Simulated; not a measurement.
Phonon calculation, with input and output: Fe2Co3

- system: Fe2Co3 (I4/mmm, 5 atoms in the cell)
- method: DFT PBE, scalar-relativistic, plane waves, PAW

The structure was made by a generator, so it may or may not be a known phase. The run did not end well.

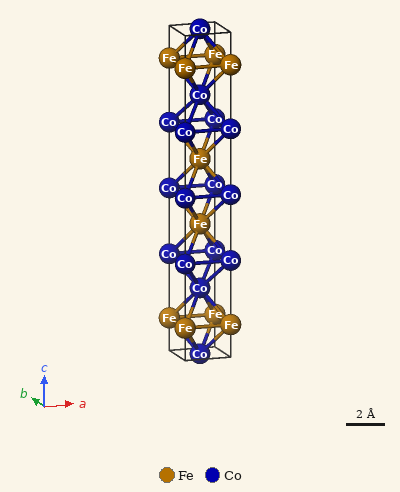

Figure 1. The structure (ball-and-stick view of the cell 2 times as large as that of the calculation, set on its symmetry axes, seen slightly off an axis). An atom can appear more than once, as a periodic image. Near neighbours in the periodic cell (some may lie outside the picture): Fe has 8 Co at 2.51 to 2.54 Å and 4 Fe at 2.54 Å; Co has 8 Co at 2.45 to 2.54 Å and 4 Fe at 2.54 Å; Co has 4 Co at 2.54 Å and 8 Fe at 2.51 Å.

## The input
```yaml
crystal:
  lattice:
    - [-1.267793302, 1.267793302, 8.7847156501]
    - [1.267793302, -1.267793302, 8.7847156501]
    - [1.267793302, 1.267793302, -8.7847156501]
  atoms:
    - { symbol: Fe, position: [0.8998415522, 0.8998415522, 0.0], spin: 2.86 }
    - { symbol: Fe, position: [0.1001584478, 0.1001584478, 0.0], spin: 2.86 }
    - { symbol: Co, position: [0.7026016718, 0.7026016718, 0.0], spin: 1.89 }
    - { symbol: Co, position: [0.2973983282, 0.2973983282, 0.0], spin: 1.89 }
    - { symbol: Co, position: [0.5, 0.5, 0.0], spin: 1.77 }
basis:
  ecutwfc: 420
kpoints:
  mp_grid: { grid: [20, 20, 20] }
hamiltonian:
  xc: pbe
scf:
  occupations: { method: gaussian, width: 0.2 }
output:
  eigenvalues: true
  populations: true
magnetization:
  spin_polarized: true
phonons:
  method: dfpt
  eigenvectors: true
```

Machine: 4 threads of Intel Xeon (Granite Rapids), 192 GiB of memory available, shared host.

Launched with:
```bash
dft run input.yaml --threads 4 --pin off --max-ram 8192MiB --backend cpu --events-out ev --progress --plain --runs-dir out
```

## Output
```
zone centre: on kpoints.mp_grid the ground state, and the responses unless they are solved on pairs of k-points, stand on 1166 of the mesh's 8000 k-points, reduced under 4 symmetry operations, with k and −k counted as one. Each operation leaves every solved displacement unchanged or reverses it
Engine: dft, x86_64-unknown-linux-gnu
Pseudopotentials: kind: paw
Pseudopotential: Fe, paw, valence charge 16, recommended cutoff 420 eV (normal), Fe.paw
Pseudopotential: Co, paw, valence charge 17, recommended cutoff 420 eV (normal), Co.paw
Functional definition: PBE
  parameter kappa = 0.804
  parameter beta = 0.06672455060314922
  exchange = pbe_x(kappa = kappa, mu = beta*pi^2/3)
  correlation = pbe_c(beta = beta)
Crystal: 5 atoms, lattice volume = 56.479 Å³
Basis set: ecut = 420 eV, 1069 PW (Γ), exchange–correlation on 120×120×120 points (8 copies of the dense FFT grid, shifted against one another)
Bands: 57, of which v1, the nominal top of the filled ones, is band 42 counted from 1 (41 counted from 0)
Symmetry: 16 space group operations
Space group: I4/mmm (ITA 139), of the structure as read, at distance tolerance 3.8e-5 Å
Magnetic group: BNS 139.531 (UNI 1191), of the structure as read, at distance tolerance 3.8e-5 Å
k-points: 641 of 8000
Non-local potential: Fe, projectors of the file, l = 0: 3, l = 1: 2, l = 2: 3, l = 3: 1
Non-local potential: Co, projectors of the file, l = 0: 3, l = 1: 2, l = 2: 3, l = 3: 1
PAW form: soft (Blöchl's): semilocal exchange-correlation on the pseudo side does not see the compensation charge
PAW one-centre angular grid: Fe, 590 points (default); XC on 64 Gauss nodes
PAW one-centre angular grid: Co, 590 points (default); XC on 64 Gauss nodes
Initial density: superposition of atomic densities (chi_scale 0.1, normalization cell)
Starting moments: Σ|m| = 11.27 μB on 5 of 5 sites
Initial wavefunctions: pseudopotential atomic-orbital guess
Functional: x = pbe(κ = 0.804, μ = 0.2195149727645171), c = pbe(β = 0.06672455060314922)
SCF 1 converged in 17 iterations: F = -24339.309824 eV  dr2 = 6.19e-9
  greatest PAW one-centre occupation: 1.002 electrons in one spin orbital (limit 2), on the Fe atom at site 1 (counted from 0), in its partial waves of l = 1
a single point of the input's cell can leave the moments in the input for a lower state (scf.lower_state_search): this run first made a single point of its cell. This run's own SCFs start from the density of the state that the single point found, with the moments in the input. The single point stayed on the moments in the input.
k-points: 1166 of 8000 (irreducible under 4 space group operations, time reversal used)
Initial density: read from a saved state, or passed on in memory by an earlier SCF of this step, an earlier step, the calling program or the single point that the run made first
Stability of the state it starts from, as read at its close in the collinear treatment: not read negative (Ritz values of 1 − χ₀K, real part plus size of imaginary part, from 0.57 to 0.97, by its mixing steps under the symmetry group of the SCF that read it); its run was given moments
Starting moments: Σ|m| = 11.27 μB on 5 of 5 sites; this step starts from the density that it was given
iter 1 solved again at ethr=5.27e-9 eV; its pass at ethr=3.10e-3 eV (dr2=4.38e-6 eV) is discarded
SCF iter   1: F=—  HF=-24339.309824 eV  |F-HF|=—  |Δ(HF+E_count)|=         —  Δρ=6.21e-7 (↑6.21e-7 ↓5.06e-7)  dr2=3.23e-10  dr2_m=3.92e-11  M=9.958 μB ∫|m|=10.643 μB  β_m=0.65  ethr=5.27e-9  ⟨swp⟩=4.0  Hψ=872538  notcnv=0
preconditioner: auto → none  [metal: Δε(μ)=0.001 eV  Ē_g=8.726 eV  σ=0.200 eV  W_gap=0.00  n_scr=4 (ndim 8)  ℏωp=32.4 eV  f_vac=0.000  D(μ)=4.97/eV (n_scr^D=62)]
SCF iter   2: F=—  HF=-24339.309824 eV  |F-HF|=—  |Δ(HF+E_count)|=   8.64e-9  Δρ=8.20e-7 (↑8.20e-7 ↓5.72e-7)  dr2=1.13e-9  dr2_m=3.23e-11  M=9.958 μB ∫|m|=10.643 μB  β_m=0.30  ethr=1.00e-12  ⟨swp⟩=2.7  Hψ=253768  notcnv=0
SCF iter   3: F=—  HF=-24339.309824 eV  |F-HF|=—  |Δ(HF+E_count)|=  1.96e-10  Δρ=2.81e-7 (↑2.81e-7 ↓2.33e-7)  dr2=9.38e-11  dr2_m=1.66e-11  M=9.958 μB ∫|m|=10.643 μB  β_m=0.33  ethr=1.00e-12  ⟨swp⟩=2.0  Hψ=180828  notcnv=0
SCF iter   4: F=—  HF=-24339.309824 eV  |F-HF|=—  |Δ(HF+E_count)|=  1.46e-11  Δρ=1.42e-7 (↑1.42e-7 ↓1.16e-7)  dr2=2.51e-11  dr2_m=4.53e-12  M=9.958 μB ∫|m|=10.643 μB  β_m=0.39  ethr=1.00e-12  ⟨swp⟩=1.0  Hψ=132924  notcnv=0
SCF iter   5: F=—  HF=-24339.309824 eV  |F-HF|=—  |Δ(HF+E_count)|=  2.18e-11  Δρ=1.04e-7 (↑6.62e-8 ↓1.04e-7)  dr2=1.76e-11  dr2_m=2.25e-12  M=9.958 μB ∫|m|=10.643 μB  β_m=0.37  ethr=1.00e-12  ⟨swp⟩=1.0  Hψ=132924  notcnv=0
SCF iter   6: F=—  HF=-24339.309824 eV  |F-HF|=—  |Δ(HF+E_count)|=    0.00e0  Δρ=7.63e-8 (↑4.79e-8 ↓7.63e-8)  dr2=6.16e-12  dr2_m=1.13e-12  M=9.958 μB ∫|m|=10.643 μB  β_m=0.45  ethr=1.00e-12  ⟨swp⟩=1.0  Hψ=132924  notcnv=0
SCF iter   7: F=—  HF=-24339.309824 eV  |F-HF|=—  |Δ(HF+E_count)|=  7.28e-12  Δρ=4.22e-8 (↑3.98e-8 ↓4.22e-8)  dr2=1.99e-12  dr2_m=7.84e-13  M=9.958 μB ∫|m|=10.643 μB  β_m=0.64  ethr=1.00e-12  ⟨swp⟩=1.0  Hψ=132924  notcnv=0
SCF iter   8: F=—  HF=-24339.309824 eV  |F-HF|=—  |Δ(HF+E_count)|=    0.00e0  Δρ=1.26e-7 (↑5.02e-8 ↓1.26e-7)  dr2=2.78e-11  dr2_m=1.45e-12  M=9.958 μB ∫|m|=10.643 μB  β_m=0.58  ethr=1.00e-12  ⟨swp⟩=1.0  Hψ=132924  notcnv=0
SCF iter   9: F=-24339.309824 eV  HF=-24339.309824 eV  |F-HF|=3.64e-12  |Δ(HF+E_count)|=  3.64e-12  Δρ=4.05e-8 (↑2.82e-8 ↓4.05e-8)  dr2=1.88e-12  dr2_m=2.00e-13  M=9.958 μB ∫|m|=10.643 μB  ethr=1.00e-12  ⟨swp⟩=3.1  Hψ=425889  notcnv=0
SCF 2 converged in 9 iterations: F = -24339.309824 eV  dr2 = 1.88e-12
DFPT response loops at Γ: preconditioner auto → Kerker (q_TF=auto, 2.909 Å⁻¹) (partly filled bands, converged f_vac=0.000); β = 1.00, the filter's whole step (`scf.mixing.beta` (0.30) is not read by the response loops under this deck's `scf.mixing.preconditioner`; to damp them name `kerker` or `kerker_dos`, under which they read `scf.mixing.beta`, and type it under 1.00, their step now; both keys bind the ground state too); Broyden in place of MSR1
the run's response loops start from zero, take more passes and end by a threshold: the memory limit or budget leaves too little room for the subspace of the ground state's own states beside the solves, or none could be made (phonons.method)
```

## Outcome

| quantity | value |
| --- | --- |
| outcome | stopped at the time limit |
| space group (tolerance 0.01 Å) | I4/mmm (139) |
| wall time | 26 min (CPU time 1.6 h) |
| peak memory | 7.9 GiB |

## What went wrong

The run was cut off by its time limit, so the output is incomplete. Results for this metal are sensitive to the k-point mesh.
